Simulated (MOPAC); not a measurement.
## Geometry relaxation of CH₅ClS₂Si (part 1 of 2)

The run: geometry relaxation of CH₅ClS₂Si. Method and program: PM7, closed shell, dispersion built in (MOPAC 23.2.5).

The geometry: force field.

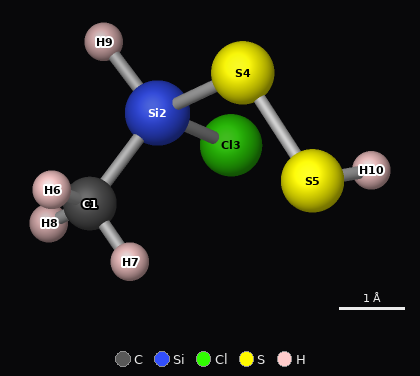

**Figure 1.** The starting structure (ball-and-stick view, seen at a tilt; atoms are numbered from 1 in the order of the input).

## Input (run.mop)
```
CYCLES=200 GNORM=0.2 PM7 AUX(PRECISION=6) T=10M THREADS=1
CH5ClS2Si

C     -0.861900 +1    -0.567200 +1     1.043500 +1
Si     0.295900 +1    -0.792000 +1    -0.330300 +1
Cl     2.173800 +1    -0.464300 +1     0.336800 +1
S     -0.034900 +1     0.535800 +1    -1.985800 +1
S      0.190000 +1     2.342600 +1    -1.104900 +1
H     -1.938300 +1    -0.654400 +1     0.684000 +1
H     -0.817400 +1     0.490300 +1     1.451000 +1
H     -0.700500 +1    -1.207400 +1     1.847100 +1
H      0.249600 +1    -2.174500 +1    -0.771700 +1
H      1.526800 +1     2.439900 +1    -1.166800 +1
```

Run as:
```bash
mopac run.mop
```

## What the program printed
```
MOPAC v23.2.5
PM7 CALCULATION RESULTS

 *  PM7        - The PM7 Hamiltonian to be used
 *  THREADS=1  - MULTI-THREADING NOT USED
 *  CYCLES=    - DO A MAXIMUM OF 200 STEPS
 *  GNORM      - EXIT WHEN GRADIENT NORM DROPS BELOW 0.200
 *  AUX        - OUTPUT AUXILIARY INFORMATION
CYCLES=200 GNORM=0.2 PM7 AUX(PRECISION=6) T=10M THREADS=1
 CH5ClS2Si

   ATOM   CHEMICAL          X               Y               Z
  NUMBER   SYMBOL      (ANGSTROMS)     (ANGSTROMS)     (ANGSTROMS)

     1       C         -0.86190000  *  -0.56720000  *   1.04350000  *
     2      Si          0.29590000  *  -0.79200000  *  -0.33030000  *
     3      Cl          2.17380000  *  -0.46430000  *   0.33680000  *
     4       S         -0.03490000  *   0.53580000  *  -1.98580000  *
     5       S          0.19000000  *   2.34260000  *  -1.10490000  *
     6       H         -1.93830000  *  -0.65440000  *   0.68400000  *
     7       H         -0.81740000  *   0.49030000  *   1.45100000  *
     8       H         -0.70050000  *  -1.20740000  *   1.84710000  *
     9       H          0.24960000  *  -2.17450000  *  -0.77170000  *
    10       H          1.52680000  *   2.43990000  *  -1.16680000  *

          CARTESIAN COORDINATES

    NO.       ATOM           X           Y           Z

     1         C         -0.8619     -0.5672      1.0435
     2        Si          0.2959     -0.7920     -0.3303
     3        Cl          2.1738     -0.4643      0.3368
     4         S         -0.0349      0.5358     -1.9858
     5         S          0.1900      2.3426     -1.1049
     6         H         -1.9383     -0.6544      0.6840
     7         H         -0.8174      0.4903      1.4510
     8         H         -0.7005     -1.2074      1.8471
     9         H          0.2496     -2.1745     -0.7717
    10         H          1.5268      2.4399     -1.1668

           Empirical Formula: C H5 Si Cl S2  =    10 atoms

      MOLECULAR POINT GROUP   :   C1

      RHF CALCULATION, NO. OF DOUBLY OCCUPIED LEVELS = 16

          Geometry optimization using EF

          DIAGONAL MATRIX USED AS START HESSIAN
```

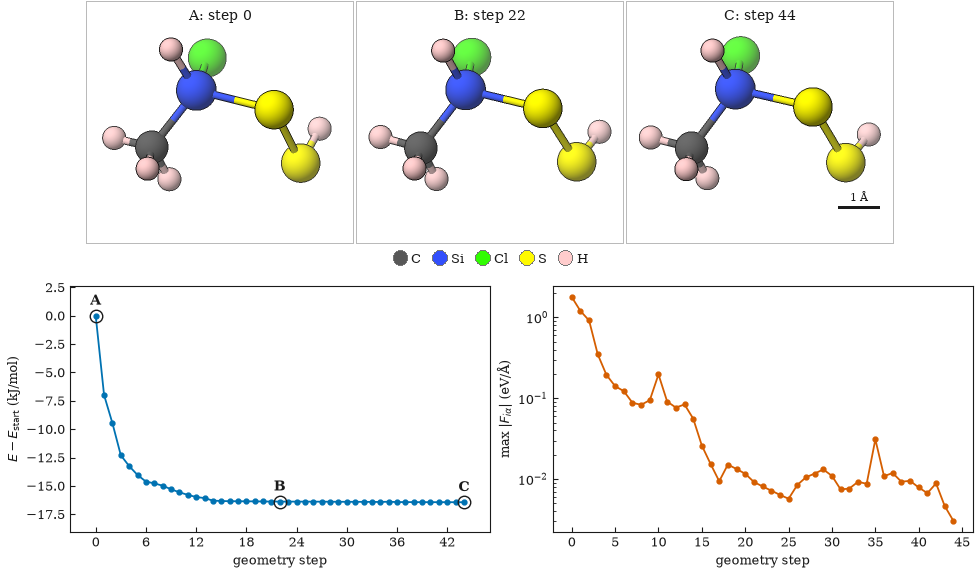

**Figure 2.** Frames of the relaxation (ball-and-stick view, seen at a tilt) above the curves, on which the letters mark them (steps are counted from 0).

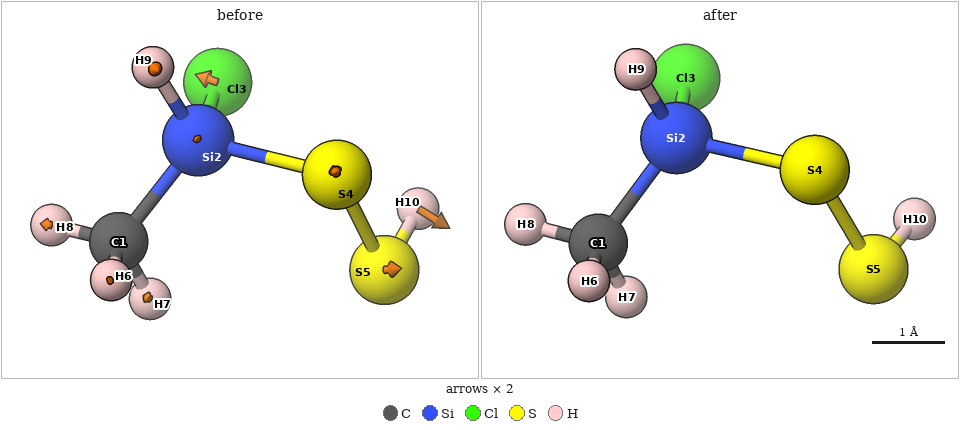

**Figure 3.** Before (left) and after (right) the relaxation, at one scale (ball-and-stick view, seen at a tilt). The orange arrows give the displacements, magnified 2 times. H10 moves most after the best rigid fit: 0.27 Å. Largest moves by element: H 0.27 Å, Cl 0.18 Å, S 0.15 Å, Si 0.05 Å, C 0.02 Å. Among the contacts that change: C1–H8 1.040 → 1.110 Å, C1–H6 1.138 → 1.109 Å, C1–Si2 1.811 → 1.839 Å, Si2–S4 2.148 → 2.121 Å. Among the angles that change: S4–S5–H10 98.9° → 105.2°, Si2–S4–S5 101.5° → 107.5°, S4–Si2–H9 110.5° → 105.5°. After 44 geometry steps the energy has fallen by 16.4 kJ/mol. The largest force component goes from 1.8 to 0.003 eV/Å. (Atoms are counted from 1 in the order of the input.)

```
 CYCLE:     1 TIME:   0.016 TIME LEFT: 10.00M  GRAD.:    76.278 HEAT: -58.49801
 CYCLE:     2 TIME:   0.020 TIME LEFT: 10.00M  GRAD.:    45.687 HEAT: -60.16920
 CYCLE:     3 TIME:   0.012 TIME LEFT: 10.00M  GRAD.:    36.638 HEAT: -60.76296
 CYCLE:     4 TIME:   0.016 TIME LEFT: 10.00M  GRAD.:    16.845 HEAT: -61.43677
 CYCLE:     5 TIME:   0.008 TIME LEFT: 10.00M  GRAD.:     9.047 HEAT: -61.66579
 CYCLE:     6 TIME:   0.008 TIME LEFT: 10.00M  GRAD.:     6.883 HEAT: -61.85291
 CYCLE:     7 TIME:   0.012 TIME LEFT: 10.00M  GRAD.:     5.496 HEAT: -61.99159
 CYCLE:     8 TIME:   0.008 TIME LEFT: 10.00M  GRAD.:     4.393 HEAT: -62.02921
 CYCLE:     9 TIME:   0.008 TIME LEFT: 10.00M  GRAD.:     4.530 HEAT: -62.07834
 CYCLE:    10 TIME:   0.008 TIME LEFT: 10.00M  GRAD.:     5.903 HEAT: -62.15328
 CYCLE:    11 TIME:   0.012 TIME LEFT: 10.00M  GRAD.:     6.064 HEAT: -62.21776
 CYCLE:    12 TIME:   0.008 TIME LEFT: 10.00M  GRAD.:     3.944 HEAT: -62.27128
 CYCLE:    13 TIME:   0.008 TIME LEFT: 10.00M  GRAD.:     3.913 HEAT: -62.31686
 CYCLE:    14 TIME:   0.008 TIME LEFT: 10.00M  GRAD.:     3.760 HEAT: -62.33905
 CYCLE:    15 TIME:   0.008 TIME LEFT: 10.00M  GRAD.:     2.269 HEAT: -62.39271
 CYCLE:    16 TIME:   0.008 TIME LEFT: 10.00M  GRAD.:     1.317 HEAT: -62.40066
 CYCLE:    17 TIME:   0.012 TIME LEFT: 10.00M  GRAD.:     0.682 HEAT: -62.40521
 CYCLE:    18 TIME:   0.008 TIME LEFT: 10.00M  GRAD.:     0.550 HEAT: -62.40610
 CYCLE:    19 TIME:   0.008 TIME LEFT: 10.00M  GRAD.:     0.858 HEAT: -62.40753
 CYCLE:    20 TIME:   0.008 TIME LEFT: 10.00M  GRAD.:     0.747 HEAT: -62.40835
 CYCLE:    21 TIME:   0.012 TIME LEFT: 10.00M  GRAD.:     0.843 HEAT: -62.41104
 CYCLE:    22 TIME:   0.008 TIME LEFT: 10.00M  GRAD.:     0.402 HEAT: -62.41263
 CYCLE:    23 TIME:   0.012 TIME LEFT: 10.00M  GRAD.:     0.327 HEAT: -62.41307
 CYCLE:    24 TIME:   0.008 TIME LEFT: 10.00M  GRAD.:     0.315 HEAT: -62.41346
 CYCLE:    25 TIME:   0.008 TIME LEFT: 10.00M  GRAD.:     0.317 HEAT: -62.41382
 CYCLE:    26 TIME:   0.008 TIME LEFT: 10.00M  GRAD.:     0.326 HEAT: -62.41414
 CYCLE:    27 TIME:   0.012 TIME LEFT: 10.00M  GRAD.:     0.409 HEAT: -62.41459
 CYCLE:    28 TIME:   0.008 TIME LEFT: 10.00M  GRAD.:     0.526 HEAT: -62.41514
 CYCLE:    29 TIME:   0.008 TIME LEFT: 10.00M  GRAD.:     0.650 HEAT: -62.41607
 CYCLE:    30 TIME:   0.012 TIME LEFT: 10.00M  GRAD.:     0.598 HEAT: -62.41708
 CYCLE:    31 TIME:   0.008 TIME LEFT:  9.99M  GRAD.:     0.456 HEAT: -62.41756
 CYCLE:    32 TIME:   0.008 TIME LEFT:  9.99M  GRAD.:     0.478 HEAT: -62.41819
 CYCLE:    33 TIME:   0.008 TIME LEFT:  9.99M  GRAD.:     0.416 HEAT: -62.41861
 CYCLE:    34 TIME:   0.012 TIME LEFT:  9.99M  GRAD.:     0.518 HEAT: -62.42025
 CYCLE:    35 TIME:   0.008 TIME LEFT:  9.99M  GRAD.:     0.493 HEAT: -62.42079
 CYCLE:    36 TIME:   0.012 TIME LEFT:  9.99M  GRAD.:     1.659 HEAT: -62.41598
 CYCLE:    37 TIME:   0.008 TIME LEFT:  9.99M  GRAD.:     0.519 HEAT: -62.42325
 CYCLE:    38 TIME:   0.012 TIME LEFT:  9.99M  GRAD.:     0.485 HEAT: -62.42362
 CYCLE:    39 TIME:   0.008 TIME LEFT:  9.99M  GRAD.:     0.434 HEAT: -62.42447
 CYCLE:    40 TIME:   0.012 TIME LEFT:  9.99M  GRAD.:     0.502 HEAT: -62.42514
 CYCLE:    41 TIME:   0.008 TIME LEFT:  9.99M  GRAD.:     0.360 HEAT: -62.42533
 CYCLE:    42 TIME:   0.008 TIME LEFT:  9.99M  GRAD.:     0.302 HEAT: -62.42562
 CYCLE:    43 TIME:   0.008 TIME LEFT:  9.99M  GRAD.:     0.439 HEAT: -62.42577
 CYCLE:    44 TIME:   0.012 TIME LEFT:  9.99M  GRAD.:     0.242 HEAT: -62.42648
 CYCLE:    45 TIME:   0.008 TIME LEFT:  9.99M  GRAD.:     0.171 HEAT: -62.42690

     GRADIENT =  0.17090 IS LESS THAN CUTOFF =  0.20000

 -------------------------------------------------------------------------------
 CYCLES=200 GNORM=0.2 PM7 AUX(PRECISION=6) T=10M THREADS=1
 CH5ClS2Si

     GEOMETRY OPTIMISED USING EIGENVECTOR FOLLOWING (EF).
     SCF FIELD WAS ACHIEVED

                              PM7 CALCULATION

          FINAL HEAT OF FORMATION =        -62.42690 KCAL/MOL =    -261.19416 KJ/MOL

          COSMO AREA              =        154.29 SQUARE ANGSTROMS
          COSMO VOLUME            =        156.63 CUBIC ANGSTROMS

          GRADIENT NORM           =          0.17090          =       0.05404 PER ATOM
          IONIZATION POTENTIAL    =          9.309778 EV
          HOMO LUMO ENERGIES (EV) =         -9.310 -1.686
          NO. OF FILLED LEVELS    =         16
          MOLECULAR WEIGHT        =        144.7090         POINT GROUP:  C1

          MOLECULAR DIMENSIONS (Angstroms)

            Atom       Atom       Distance
            H    10    H     8     5.54105
            H     6   Cl     3     3.69893
            H     9    H     7     3.42399

          SCF CALCULATIONS        =         48

          WALL-CLOCK TIME         =      0.445 SECONDS
          COMPUTATION TIME        =      0.444 SECONDS

   ATOM   CHEMICAL          X               Y               Z
  NUMBER   SYMBOL      (ANGSTROMS)     (ANGSTROMS)     (ANGSTROMS)

     1       C         -0.86712953  *  -0.56565827  *   1.05658330  *
     2      Si          0.31747817  *  -0.79796571  *  -0.33129680  *
     3      Cl          2.19910480  *  -0.57614991  *   0.40073873  *
     4       S         -0.00324774  *   0.54147615  *  -1.94481758  *
     5       S          0.13673878  *   2.43009302  *  -1.20967861  *
     6       H         -1.92781826  *  -0.66794794  *   0.74849129  *
     7       H         -0.76911143  *   0.43866445  *   1.52259311  *
     8       H         -0.70587745  *  -1.30394634  *   1.87023053  *
     9       H          0.15402451  *  -2.14022049  *  -0.89785296  *
    10       H          1.44492286  *   2.73141929  *  -1.25917108  *

                             CARTESIAN COORDINATES

   1    C       -0.867129528    -0.565658270     1.056583305
   2   Si        0.317478169    -0.797965711    -0.331296796
   3   Cl        2.199104796    -0.576149905     0.400738734
   4    S       -0.003247738     0.541476147    -1.944817575
   5    S        0.136738782     2.430093015    -1.209678607
   6    H       -1.927818257    -0.667947941     0.748491294
   7    H       -0.769111426     0.438664452     1.522593114
   8    H       -0.705877454    -1.303946344     1.870230533
   9    H        0.154024514    -2.140220495    -0.897852959
  10    H        1.444922860     2.731419294    -1.259171077

           Empirical Formula: C H5 Si Cl S2  =    10 atoms

      MOLECULAR POINT GROUP   :   C1

                  EIGENVALUES
 -29.27865 -26.47897 -25.19945 -23.11526 -16.29046 -14.91462 -14.67150 -14.10103
 -13.39009 -13.19964 -12.42663 -11.65864 -11.53045 -11.03591  -9.67564  -9.30978
  -1.68573  -1.03777  -0.92769  -0.53748  -0.50077  -0.31741  -0.13380  -0.01065
   0.02339   0.04632   0.07411   0.17138   0.69272   1.23259   2.90170   5.10534
   5.12323   5.83900   6.32516  20.59159  20.72579  21.21592  21.24917  21.87022
  70.27265  70.31146  70.41471  70.66390  70.67516

              NET ATOMIC CHARGES AND DIPOLE CONTRIBUTIONS
```
